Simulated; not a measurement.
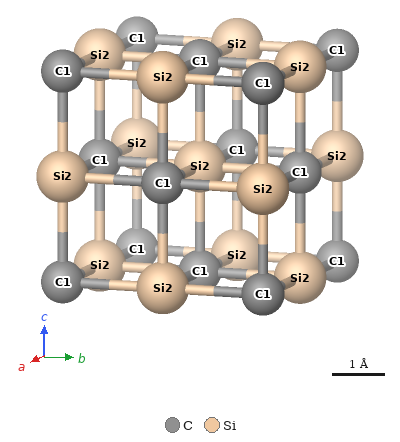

*The structure (ball-and-stick view of the cell 4 times as large as that of the calculation, set on its symmetry axes, seen slightly off an axis; atoms are numbered from 1 in the order of the input).*

Near neighbours in the crystal (not all of them lie inside the picture): C has 6 Si at 2.06 Å; Si has 6 C at 2.06 Å.

# Single-point calculation, with input and output: SiC

SiC (Fm-3m, 2 atoms in the cell), computed with DFT, PBEsol, plane waves, PAW.

The run did not end well. Figures and captions count atoms from 1; the log counts them from 0 in places.

The input:
```yaml
crystal:
  lattice:
    - [0.0, 2.0645, 2.0645]
    - [2.0645, 0.0, 2.0645]
    - [2.0645, 2.0645, 0.0]
  atoms:
    - { symbol: C, position: [0.0, 0.0, 0.0] }
    - { symbol: Si, position: [0.5, 0.5, 0.5] }
kpoints:
  mp_grid: { grid: [18, 18, 18] }
hamiltonian:
  xc: pbesol
scf:
  occupations: { method: fermi_dirac, width: 0.15 }
  initial_density: { chi_scale: 0.3 }
  lower_state_search: full
output:
  forces: true
  eigenvalues: true
  stress: true
```

Run on 1 thread of Intel Xeon @ 2.50GHz (Skylake/Cascade Lake), 189 GiB of memory available, shared host.

Launched with:
```bash
dft run input.yaml --threads 1 --pin off --max-ram 2560MiB --backend cpu --events-out ev --progress --plain --runs-dir out
```

What the program printed:
```
the run goes by scf.lower_state_search full: where its kind and settings allow, a search for a lower-energy state can add stability tests and further SCF calculations, which can take many times as long as the SCF (see the manual's entry of the key); standard usually adds fewer, off none
Engine: dft, x86_64-unknown-linux-gnu
Pseudopotentials: kind: paw
Pseudopotential: C, paw, valence charge 4, recommended cutoff 420 eV (normal), C.paw
Pseudopotential: Si, paw, valence charge 4, recommended cutoff 420 eV (normal), Si.paw
Functional definition: PBEsol
  exchange = pbesol_x
  correlation = pbesol_c
Crystal: 2 atoms, lattice volume = 17.598 Å³
Basis set: ecut = 420 eV, 331 PW (Γ), exchange–correlation on 40×40×40 points (8 copies of the dense FFT grid, shifted against one another)
Bands: 8, of which v1, the nominal top of the filled ones, is band 4 counted from 1 (3 counted from 0)
Symmetry: 48 space group operations
Space group: Fm-3m (ITA 225), of the structure as read, at distance tolerance 2.6e-5 Å
k-points: 195 of 5832
Non-local potential: C, projectors of the file, l = 0: 2, l = 1: 2, l = 2: 1
Non-local potential: Si, projectors of the file, l = 0: 2, l = 1: 2, l = 2: 2
PAW form: soft (Blöchl's): semilocal exchange-correlation on the pseudo side does not see the compensation charge
PAW frozen core: C, regenerated for the run's functional, and the local potential with it (the file was generated under x = pbe(κ = 0.804, μ = 0.2195149727645171), c = pbe(β = 0.06672455060314922))
PAW frozen core: Si, regenerated for the run's functional, and the local potential with it (the file was generated under x = pbe(κ = 0.804, μ = 0.2195149727645171), c = pbe(β = 0.06672455060314922))
PAW one-centre angular grid: C, 110 points (default); XC on 64 Gauss nodes
PAW one-centre angular grid: Si, 110 points (default); XC on 64 Gauss nodes
Initial density: superposition of atomic densities (chi_scale 0.3, normalization cell, long waves kept (reshape's long-wave potential 0.00 eV rms))
Initial wavefunctions: pseudopotential atomic-orbital guess
Functional: x = pbesol(κ = 0.804, μ = 0.12345679012345678), c = pbesol(β = 0.046)
SCF iter   1: F=—  HF=-867.809652 eV  |F-HF|=—  |Δ(HF+E_count)|=         —  Δρ=9.07e-2  dr2=1.72e0  ethr=3.10e-3  ⟨swp⟩=4.8  Hψ=11083  notcnv=0
preconditioner: auto → none  [metal: Δε(μ)=0.188 eV  Ē_g=14.630 eV  σ=0.150 eV  W_gap=0.30  n_scr=0 (ndim 8)  ℏωp=25.0 eV  f_vac=0.000  D(μ)=0.15/eV (n_scr^D=0)]
SCF iter   2: F=—  HF=-867.371658 eV  |F-HF|=—  |Δ(HF+E_count)|=   4.38e-1  Δρ=3.45e-2  dr2=1.32e-1  ethr=3.10e-3  ⟨swp⟩=2.6  Hψ=4618  notcnv=0
SCF iter   3: F=—  HF=-867.344508 eV  |F-HF|=—  |Δ(HF+E_count)|=   2.72e-2  Δρ=1.34e-2  dr2=1.36e-2  ethr=1.65e-3  ⟨swp⟩=2.6  Hψ=2923  notcnv=0
SCF iter   4: F=—  HF=-867.348488 eV  |F-HF|=—  |Δ(HF+E_count)|=   3.98e-3  Δρ=8.49e-4  dr2=5.56e-5  ethr=1.71e-4  ⟨swp⟩=1.4  Hψ=1779  notcnv=0
SCF iter   5: F=—  HF=-867.348534 eV  |F-HF|=—  |Δ(HF+E_count)|=   4.54e-5  Δρ=1.73e-4  dr2=3.52e-6  ethr=6.95e-7  ⟨swp⟩=2.5  Hψ=2228  notcnv=0
SCF iter   6: F=-867.348533 eV  HF=-867.348533 eV  |F-HF|=2.10e-9  |Δ(HF+E_count)|=   1.35e-6  Δρ=1.99e-5  dr2=1.74e-8  ethr=1.25e-9  ⟨swp⟩=3.8  Hψ=8369  notcnv=0
SCF 1 converged in 6 iterations: F = -867.348533 eV  dr2 = 1.74e-8
  greatest PAW one-centre occupation: 0.641 electrons in one spin orbital (limit 2), on the C atom at site 0 (counted from 0), in its partial waves of l = 0
Symmetry: 1 space group operations
k-points: 2920 of 5832 (time reversal used)
Initial density: read from a saved state, or passed on in memory by an earlier SCF of this step, an earlier step, the calling program or the single point that the run made first
iter 1 solved again at ethr=1.81e-8 eV; its pass at ethr=3.10e-3 eV (dr2=1.45e-6 eV) is discarded
SCF iter   1: F=—  HF=-867.348533 eV  |F-HF|=—  |Δ(HF+E_count)|=         —  Δρ=1.99e-5  dr2=1.75e-8  ethr=1.81e-8  ⟨swp⟩=3.0  Hψ=246935  notcnv=0
preconditioner: auto → none  [metal: Δε(μ)=0.007 eV  Ē_g=14.344 eV  σ=0.150 eV  W_gap=0.01  n_scr=0 (ndim 8)  ℏωp=25.0 eV  f_vac=0.000  D(μ)=0.35/eV (n_scr^D=0)]
SCF iter   2: F=-867.348533 eV  HF=-867.348533 eV  |F-HF|=6.27e-10  |Δ(HF+E_count)|=   1.45e-9  Δρ=9.91e-6  dr2=4.24e-9  ethr=2.19e-10  ⟨swp⟩=1.6  Hψ=38232  notcnv=0
SCF 2 converged in 2 iterations: F = -867.348533 eV  dr2 = 4.24e-9
the search or the solves at the SCF's close seem to have found levels that the self-consistency loop had missed (the run counts 1). By its estimate they hold under 1e-12 electrons; where the run keeps them, the occupations were computed again with them
Step cancelled. What follows is not a result of the run: it is the report of the last solve that finished, which converged after 2 SCF iterations.
Free energy (F): -867.348533 eV
Harris-Foulkes:  -867.348533 eV  (|F-HF|=6.27e-10)
Internal energy: -867.322799 eV  (E = F + TS)
E sigma→0 (E₀):  -867.335666 eV
Entropy (-TS):   -0.025733 eV (-12.867 meV/atom)
Fermi energy:    13.027317 eV
--- Per-component energies (eV) ---
  E_band       = 48.832321
  E_kinetic    = 135.505116
  E_local      = -56.539503  (includes V_loc(G=0)·N_el)
  E_nonlocal   = 49.493635
  E_hartree    = 19.297228
  E_xc         = -104.805365
  E_vxc        = -109.532372  (∫ρ·V_xc dr)
  E_paw        = -593.689507  (= ΣΔE_a)
  E_vpaw       = -8.689041  (= ΣTr[D̂ρ^β])
  E_aug_tail   = 0.000013  (compensation charges beyond the density's cutoff)
  E_ewald      = -316.637077
  E_core_change = 0.052661  (= ΣΔE_core)
  E_smearing   = -0.025733  (= −TS)
  E_closure    = 0.000000  (closes the sum)
  Σ components = -867.348533   (vs F -867.348533, Δ=0.00e0)
End of that report.
Error: SIGTERM received: cancelled by the caller after 0 completed passes of a stability check
```

Outcome:

| quantity | value |
| --- | --- |
| outcome | stopped at the time limit |
| space group (tolerance 0.01 Å) | Fm-3m (225) |
| wall time | 55 s |
| peak memory | 0.91 GiB |

Diagnosis:

Settings chosen away from the usual ones: scf.initial_density.chi_scale set to 0.3; hamiltonian.xc set to pbesol (from lda); scf.lower_state_search set to full; basis.ecutwfc removed. The run was cut off by its time limit, so the output is incomplete. Results for this metal are sensitive to the k-point mesh.
